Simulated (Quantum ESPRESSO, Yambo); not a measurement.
## WS2 (2H monolayer): changed settings of a GW run in Yambo

A base run on WS2 (2H monolayer), then changed inputs.

Program: Yambo 5.3.0. Level of theory: PBE and many-body steps on it, plane waves. Results are calculated unless marked as measured.

## 1. The structure

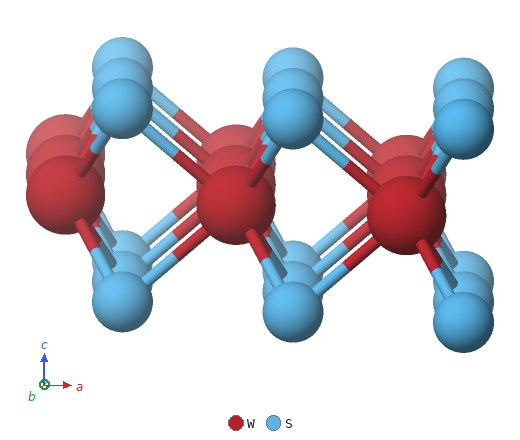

The starting structure, seen nearly edge on (tungsten red, sulfur blue). 3×3×1 cells are drawn.

The cell holds 3 atoms: 1 W and 2 S. Its edges and angles: a = 3.187 Å, b = 3.187 Å, c = 16.000 Å, α = 90.0°, β = 90.0°, γ = 120.0°. Vacuum lies along c.

Coordinates:

```xyz
3
Lattice="3.1869 0.0000 0.0000 -1.5935 2.7600 0.0000 0.0000 0.0000 16.0000" Properties=species:S:1:pos:R:3
W     0.0000    1.8400    8.0000
S     1.5935    0.9200    9.5714
S     1.5935    0.9200    6.4286
```

The structure was relaxed with PBE. The runs that relaxed it are not among those shown. Spin-orbit coupling is left out unless a step names it.

## 2. Base

This step: Yambo 5.3.0; G0W0 on PBE, plane waves, norm-conserving pseudopotentials.

Now the one-shot GW correction: screening in the RPA, then the self-energy of the levels asked for.

Input file gw2.in:

```
HF_and_locXC
gw0
dyson
ppa
em1d
rim_cut
rim_w
RandQpts= 3000000
RandGvec= 100 RL
CUTGeo= "slab z"
RandGvecW= 9 RL
EXXRLvcs= 62 Ry
VXCRLvcs= 248 Ry
Chimod= "HARTREE"
% BndsRnXp
 1 | 184 |
%
NGsBlkXp= 13 Ry
% LongDrXp
 1 | 1 | 0 |
%
% GbndRnge
 1 | 184 |
%
DysSolver= "n"
ExtendOut
PPAPntXp= 27.21138 eV
% QPkrange
 12 | 12 | 12 | 15 |
 1 | 1 | 12 | 15 |
%
```

Run with:

```
$ OMP_NUM_THREADS=1 mpirun -n 8 yambo -F gw2.in -J gw2 -C gw2 > gw2.log
```

The log of the run:

```text
 Yambo, version 5.3.0

 [02] CORE Variables Setup
 =========================

  [... cell, symmetries and grids as in the set-up ...]

  [02.05] Energies & Occupations
  ==============================

  [X] === General ===
  [X] Electronic Temperature                        :  0.000000  0.000000 [eV K]
  [X] Bosonic    Temperature                        :  0.000000  0.000000 [eV K]
  [X] Finite Temperature mode                       : no
  [X] El. density                                   :  0.18475E+24 [cm-3]
  [X] Fermi Level                                   :  0.647894 [eV]

  [X] === Gaps and Widths ===
  [X] Conduction Band Min                           :  1.811259 [eV]
  [X] Valence Band Max                              :  0.000000 [eV]
  [X] Filled Bands                                  :  13
  [X] Empty Bands                                   :    14   381
  [X] Direct Gap                                    :  1.811259 [eV]
  [X] Direct Gap localized at k                     :  12
  [X] Indirect Gap                                  :  1.811259 [eV]
  [X] Indirect Gap between kpts                     :  12  12
  [X] Last valence band width                       :  1.187907 [eV]
  [X] 1st conduction band width                     :  1.058884 [eV]

 [03] Transferred momenta grid and indexing
 ==========================================

 IBZ Q-points                                      :  12
 BZ  Q-points                                      :   81

 K/Q-points units:
 rlu = crystal or reduced units; cc = cartesian coordinates; iku = interal k-units

 Q [ 1]         [rlu]:  0.000000  0.000000  0.000000
 Q [ 2]         [rlu]:  0.44192E-17  0.11111       0.0000
 Q [ 3]         [rlu]:  0.88385E-17  0.22222       0.0000
 Q [ 4]         [rlu]:  0.13258E-16  0.33333       0.0000
 Q [ 5]         [rlu]:  0.17677E-16  0.44444       0.0000
 Q [ 6]         [rlu]:  0.111111  0.111111  0.000000
 Q [ 7]         [rlu]:  0.111111  0.222222  0.000000
 Q [ 8]         [rlu]:  0.111111  0.333333  0.000000
 Q [ 9]         [rlu]:  0.111111  0.444444  0.000000
 Q [10]         [rlu]:  0.222222  0.222222  0.000000
 Q [11]         [rlu]:  0.222222  0.333333  0.000000
 Q [12]         [rlu]:  0.333333  0.333333  0.000000

 [04] Coloumb potential Random Integration (RIM)
 ===============================================

 Performing RIM of v_slab

  [04.01] RIM initialization
  ==========================

  * Diagonal components only detected *

  8 x (sBL volume)        :  0.025796 [a.u.]
  sBZ random points       :  3000000
  Points outside the sBZ  :  24001124
  RL volume               :  0.261184 [a.u.]
  Integrated volume       :  0.261172 [a.u.]

  [04.02] RIM integrals
  =====================

  Gamma point sphere radius             :  0.031430 [a.u.]
  Points outside the sphere             :  2398760
  [Int_sBZ(q=0) 1/q^2]*(Vol_sBZ)^(-1/3) =:  7.374957
                                 should be <:  7.795600

  Summary of Coulomb integrals for non-metallic bands |Q|[au] RIM/Bare

  Q [1] 0.100000E-4 0.946041 * Q [2] 0.133855 0.949088
  Q [6] 0.231844 1.008292 * Q [3] 0.267710 1.013004
  Q [7] 0.354147 1.014125 * Q [4] 0.401565 1.012619
  Q [10] 0.463688 1.010442 * Q [8] 0.482622 1.009791
  Q [5] 0.535421 1.008210 * Q [11] 0.583461 1.007028
  Q [9] 0.613401 1.006381 * Q [12] 0.695532 1.005001
  Non-periodic chartesian directions : none
  Optical renormalization            :  30.23562 [au]
  Polarizability dimension           : length

 [05] Coloumb potential CutOffslab
 =================================

 Cut directionsZ
 Slab Cutoff:Z
 Symmetry test passed : yes

 [WARNING] [Xp] User bands 1-184 break level degeneracy

 [06] Dipoles
 ============

  [06.01] Setup: observables and procedures
  =========================================

  [WARNING] [x,Vnl] slows the Dipoles computation. To neglect it rename the ns.kb_pp file

 [07] Dynamic Dielectric Matrix (PPA)
 ====================================

 [SLK-Inversion]  Pools        :  2
 [SLK-Inversion]  BLACS grid   :  2  2

[...]
<13|nlXC|13> = -15.29438 -0.26244E-17 <13|lXC|13> = -14.44352 -0.34500E-27
 <14|nlXC|14> = -10.50545  0.99770E-18 <14|lXC|14> = -15.14422  0.37763E-15
 <15|nlXC|15> = -10.50545 -0.78734E-18 <15|lXC|15> = -15.14422 -0.38195E-31

  Corrections @ K [12] :  [eV]
 <12|nlXC|12> = -17.31749  0.12231E-16 <12|lXC|12> = -14.09718  0.94408E-16
 <13|nlXC|13> = -15.61092  0.24682E-18 <13|lXC|13> = -15.21874  0.23602E-16
 <14|nlXC|14> = -12.09052  0.51953E-18 <14|lXC|14> = -16.30594 -0.18882E-15
 <15|nlXC|15> = -9.213285 -0.38233E-18 <15|lXC|15> = -14.23274 -0.17702E-16

  [08.01] Hartree-Fock occupations report
  =======================================

  [Hartree-Fock] === General ===
  [Hartree-Fock] Electronic Temperature             :  0.000000  0.000000 [eV K]
  [Hartree-Fock] Bosonic    Temperature             :  0.000000  0.000000 [eV K]
  [Hartree-Fock] Finite Temperature mode            : no
  [Hartree-Fock] El. density                        :  0.18475E+24 [cm-3]
  [Hartree-Fock] Fermi Level                        :  0.647894 [eV]

  [Hartree-Fock] === Gaps and Widths ===
  [Hartree-Fock] Conduction Band Min                :  2.095872 [eV]
  [Hartree-Fock] Valence Band Max                   : -0.156995 [eV]
  [Hartree-Fock] Filled Bands                       :  13
  [Hartree-Fock] Empty Bands                        :    14   381
  [Hartree-Fock] Direct Gap                         :  2.707805 [eV]
  [Hartree-Fock] Direct Gap localized at k          :  11
  [Hartree-Fock] Indirect Gap                       :  2.252867 [eV]
  [Hartree-Fock] Indirect Gap between kpts          :   2   7
  [Hartree-Fock] Last valence band width            :  1.030912 [eV]
  [Hartree-Fock] 1st conduction band width          :  5.413036 [eV]

 [09] Dyson equation: Newton solver
 ==================================

  [09.01] RIM-W interpolation
  ===========================

  [WARNING] RIM-W works only for 2D semiconductors with slab cutoff
  Found compatible q grid: 2D
  q_min[ 1 ]:  0.11111      0.40891E-11   0.0000     [rlu]
   0.111111  0.055556  0.000000 [iku]
  q_min[ 2 ]:  0.44192E-17  0.11111       0.0000     [rlu]
   0.44192E-17  0.11111       0.0000     [iku]
  G-vectors :   9
  G-vectors loaded:   63
  Number of interpolated frequencies:  2

  Evaluating coefficients q = 0
  Evaluating coefficients q = 0

  [09.02] RIM-W integrals
  =======================

  8 x (sBL volume)        :  0.025796 [a.u.]
  sBZ random points       :  3000000
  Points outside the sBZ  :  24001124
  RL volume               :  0.261184 [a.u.]
  Integrated volume       :  0.261172 [a.u.]

  [09.03] RIM integrals
  =====================

  Comparison between head Wc = W - v averages: < Wc > [au] RIM-W/RIM

   < -Wc [Q = 1] > 0.278022E-1 0.391997E-4 * < -Wc [Q = 2] > 0.005186 0.005067
   < -Wc [Q = 3] > 0.001077 0.001061 * < -Wc [Q = 4] > 0.390064E-3 0.386691E-3
   < -Wc [Q = 5] > 0.183861E-3 0.182842E-3 * < -Wc [Q = 6] > 0.001524 0.001497
   < -Wc [Q = 7] > 0.537656E-3 0.532316E-3 * < -Wc [Q = 8] > 0.242349E-3 0.240909E-3
   < -Wc [Q = 9] > 0.127734E-3 0.127207E-3 * < -Wc [Q = 10] > 0.269560E-3 0.267934E-3
   < -Wc [Q = 11] > 0.146800E-3 0.146215E-3 * < -Wc [Q = 12] > 0.908565E-4 0.905911E-4

  Comparison between head Wc = W - v averages: < Wc > [au] RIM-W/RIM

   < -Wc [G = 1,G`=0] > 0.278022E-1 0.391997E-4 * < -Wc [G = 2,G`=0] >-0.001383 0.000000
   < -Wc [G = 3,G`=0] >-0.001383 0.000000 * < -Wc [G = 4,G`=0] >-0.652781E-6  0.00000
   < -Wc [G = 5,G`=0] >-0.652781E-6  0.00000 * < -Wc [G = 6,G`=0] > 0.100187E-3  0.00000
   < -Wc [G = 7,G`=0] > 0.100187E-3  0.00000 * < -Wc [G = 8,G`=0] >-0.143005E-4  0.00000
   < -Wc [G = 9,G`=0] >-0.143005E-4  0.00000

 [10] G0W0 (W PPA)
 =================

 [  GW  ] Bands range     :    1  184
 [GW/PPA] G damping       :  0.100000 [eV]

 QP @ state[ 1 ] K range:  1  1
 QP @ state[ 1 ] b range:  12  15
 QP @ state[ 2 ] K range:  12  12
 QP @ state[ 2 ] b range:  12  15

  Sc/G bands                                       :    1  184
  Sc/G damping                                     :  0.100000 ev
  Sc bands terminator                              : no
  Sx RL components                                 :   7845

  QP @ state[ 1 ] K range                          :  1  1
  QP @ state[ 1 ] b range                          :  12  15
  QP @ state[ 2 ] K range                          :  12  12
  QP @ state[ 2 ] b range                          :  12  15
  GF energies kind                                 : Perdew, Burke & Ernzerhof(X)+Perdew, Burke & Ernzerhof(C)
  GF WF`s kind                                     : Perdew, Burke & Ernzerhof(X)+Perdew, Burke & Ernzerhof(C)
  Xs energies kind                                 : Perdew, Burke & Ernzerhof(X)+Perdew, Burke & Ernzerhof(C)
  Xs WF`s kind                                     : Perdew, Burke & Ernzerhof(X)+Perdew, Burke & Ernzerhof(C)

 [14] Game Over & Game summary
```

The job ended after 21 min (8 MPI ranks of Arm Neoverse V2, shared host; peak memory 6 GiB; 2.8 h of CPU time).

Numbers from this step:

| Property | Result |
| --- | --- |
| G0W0 gap on the points computed | 2.841 eV |
| starting gap on the mesh | 1.811 eV |
| k of the valence top | 0.3333, 0.3333, 0 |
| k of the conduction bottom | 0.3333, 0.3333, 0 |
| least direct G0W0 gap on the computed points | 2.841 eV |
| Z at the valence top | 0.7646 |
| Z at the conduction bottom | 0.7639 |

The gap on the mesh goes from 1.81 eV to 2.84 eV, a correction of +1.03 eV.

## 3. Scissors in G

gw6.in, as its differences from gw2.in of step 2:

```diff
@@ -31 +31,4 @@
 %
+% GfnQP_E
+ 1.0 | 1.0 | 1.0 |
+%
```

Run with:

```
$ OMP_NUM_THREADS=1 mpirun -n 8 yambo -F gw6.in -J gw6,gw2_W -C gw6 > gw6.log
```

The log of the run:

```text
 Yambo, version 5.3.0

 [02] CORE Variables Setup
 =========================

  [... cell, symmetries and grids as in the set-up ...]

  [02.05] Energies & Occupations
  ==============================

  [X] === General ===
  [X] Electronic Temperature                        :  0.000000  0.000000 [eV K]
  [X] Bosonic    Temperature                        :  0.000000  0.000000 [eV K]
  [X] Finite Temperature mode                       : no
  [X] El. density                                   :  0.18475E+24 [cm-3]
  [X] Fermi Level                                   :  0.647894 [eV]

  [X] === Gaps and Widths ===
  [X] Conduction Band Min                           :  1.811259 [eV]
  [X] Valence Band Max                              :  0.000000 [eV]
  [X] Filled Bands                                  :  13
  [X] Empty Bands                                   :    14   381
  [X] Direct Gap                                    :  1.811259 [eV]
  [X] Direct Gap localized at k                     :  12
  [X] Indirect Gap                                  :  1.811259 [eV]
  [X] Indirect Gap between kpts                     :  12  12
  [X] Last valence band width                       :  1.187907 [eV]
  [X] 1st conduction band width                     :  1.058884 [eV]

 [03] Transferred momenta grid and indexing
 ==========================================

 IBZ Q-points                                      :  12
 BZ  Q-points                                      :   81

 K/Q-points units:
 rlu = crystal or reduced units; cc = cartesian coordinates; iku = interal k-units

 Q [ 1]         [rlu]:  0.000000  0.000000  0.000000
 Q [ 2]         [rlu]:  0.44192E-17  0.11111       0.0000
 Q [ 3]         [rlu]:  0.88385E-17  0.22222       0.0000
[...]
[G+QP] Indirect Gap                               :  2.811259 [eV]
  [G+QP] Indirect Gap between kpts                  :  12  12
  [G+QP] Last valence band width                    :  1.187907 [eV]
  [G+QP] 1st conduction band width                  :  1.058884 [eV]

  [coarse-grid] Minimum Bare Gap        [ev]:  1.811259
  [coarse-grid] Minimum Gap Correction  [ev]:  1.000000

  Eqp @ K [ 1]
  -74.05814 -38.28787 -38.13647 -38.13647 -14.73115 -13.10969  -6.31897  -2.83783
  -2.837826 -2.103836 -1.615531 -1.615531 -0.041087  3.870142  3.870142  4.016519
    4.01652   5.92750   6.54010   6.55353   7.91633   9.59079   9.73194  11.31661
[...]
Eqp @ K [ 2]
[...]
Eqp @ K [ 3]
[...]
Eqp @ K [ 8]
[...]
Eqp @ K [ 9]
[...]
6.48914   7.60334   8.03753  10.27277  11.26700  12.11792  12.31165  12.37439
   12.51584  12.52988  13.27752  13.42227  13.51727  13.70377  14.05066  14.85348

 [07] Dipoles
 ============

  [07.01] Setup: observables and procedures
  =========================================

 [08] Dynamic Dielectric Matrix (PPA)
 ====================================

  Sc/G bands                                       :    1  184
  Sc/G damping                                     :  0.100000 ev
  Sc bands terminator                              : no
  Sx RL components                                 :   7845

  QP @ state[ 1 ] K range                          :  1  1
  QP @ state[ 1 ] b range                          :  12  15
  QP @ state[ 2 ] K range                          :  12  12
  QP @ state[ 2 ] b range                          :  12  15
  GF energies kind                                 : Perdew, Burke & Ernzerhof(X)+Perdew, Burke & Ernzerhof(C)+ user defined corrections @E
  GF WF`s kind                                     : Perdew, Burke & Ernzerhof(X)+Perdew, Burke & Ernzerhof(C)
  Xs energies kind                                 : Perdew, Burke & Ernzerhof(X)+Perdew, Burke & Ernzerhof(C)
  Xs WF`s kind                                     : Perdew, Burke & Ernzerhof(X)+Perdew, Burke & Ernzerhof(C)

 [15] Game Over & Game summary
```

Run time: 4.4 min. Hardware: 8 MPI ranks; peak memory 5.8 GiB.

This step gave:

* G0W0 gap on the points computed: 2.953 eV
* starting gap on the mesh: 1.811 eV
* k of the valence top: 0.3333, 0.3333, 0
* k of the conduction bottom: 0.3333, 0.3333, 0
* least direct G0W0 gap on the computed points: 2.953 eV
* Z at the valence top: 0.7686
* Z at the conduction bottom: 0.7810

The program's own table gives 3.172 eV, which is too large where the input levels are shifted: this version takes Σc at the unshifted level E₀, yet steps from the shifted one. The value above is the Newton step from E₀, E₀ + Z(Σc + Σx − Vxc), rebuilt from the printed columns.

## 4. The runs together

Times are wall times on 8 MPI ranks of Arm Neoverse V2, shared host, good to a factor of about two.

```csv
run,mesh,bands,screening cutoff (eV),DFT gap (eV),gap on the mesh (eV),direct (eV),time
base,9×9×1,184,176.9,1.811,2.841,2.841,21 min
scissors in G,9×9×1,184,176.9,1.811,2.953,2.953,4.4 min
```

## 5. Results

```json
{
  "base": "2.841 eV",
  "scissors in G": "2.953 eV",
  "known limits": "not at the basis limit; no spin-orbit coupling"
}
```

In words: Scissors in G: +0.112 eV against base (keys changed: GfnQP_E). Bands and cutoff are finite, so the gap is not at the basis limit. The miss can reach some tenths of an eV and take either sign; the mesh is an error of its own. In the G0W0 runs levels were corrected at 2 k points alone, so a gap called «on the mesh» is the least over those, and an edge elsewhere would be missed. The many-body steps are scalar-relativistic: spin-orbit coupling is not in them.

[Paths, hosts, dates, memory and timing lines, banners, echoed tables and standing remarks are left out of the program output.]

[Logs are printed without paths, hosts, clocks, repeated set-up lines and the standing remarks that a program may print on its own settings, such as how far it seeks lower states.]

[Runs of the session that timed out or met a known fault of the program may be left out.]

[Hosts, paths, dates, database ids (printed as entryN), source tags and the programs' standing remarks are cut or masked in the printed files.]

[This study's Quantum ESPRESSO runs used version 7.5.]
